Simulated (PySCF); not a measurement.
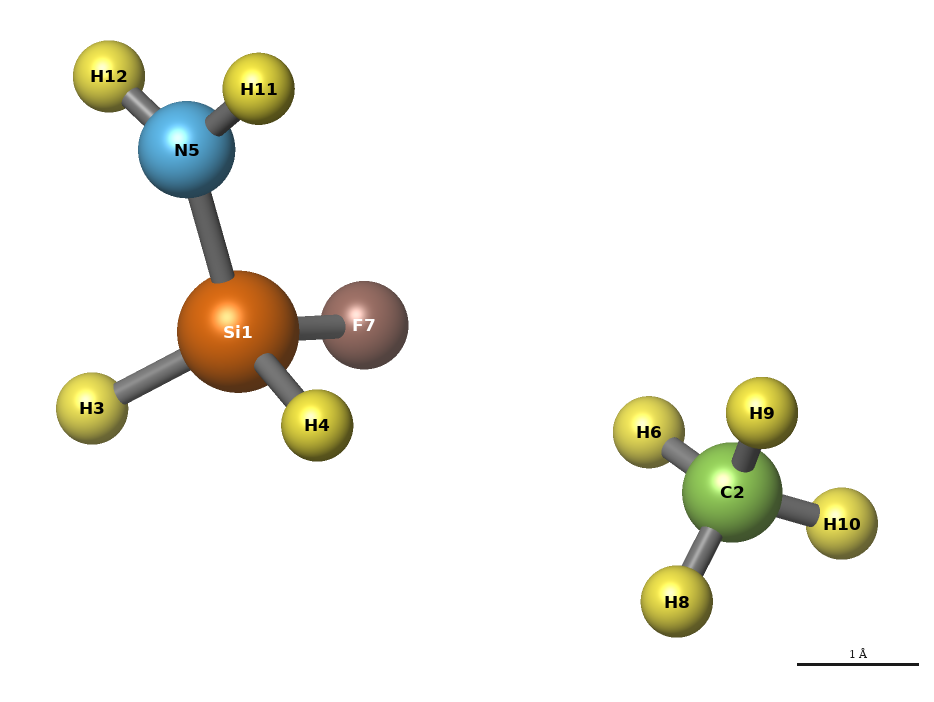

The atoms are numbered. The geometry was computed by an optimisation with PBE0-D4/def2-TZVP. No frequency run is at hand to confirm it as a minimum.

Give the bond lengths.

| bond | length (Å) |
| --- | --- |
| Si1–H3 | 1.479 |
| Si1–H4 | 1.479 |
| Si1–N5 | 1.695 |
| Si1–F7 | 1.606 |
| C2–H6 | 1.089 |
| C2–H8 | 1.090 |
| C2–H9 | 1.090 |
| C2–H10 | 1.090 |
| N5–H11 | 1.006 |
| N5–H12 | 1.006 |

Timing: the PBE0-D4/def2-TZVP run behind this (12 atoms in its input) took 3.9 min of wall time on 4 threads of AMD EPYC 9R45. The host was shared, so the time is rough.
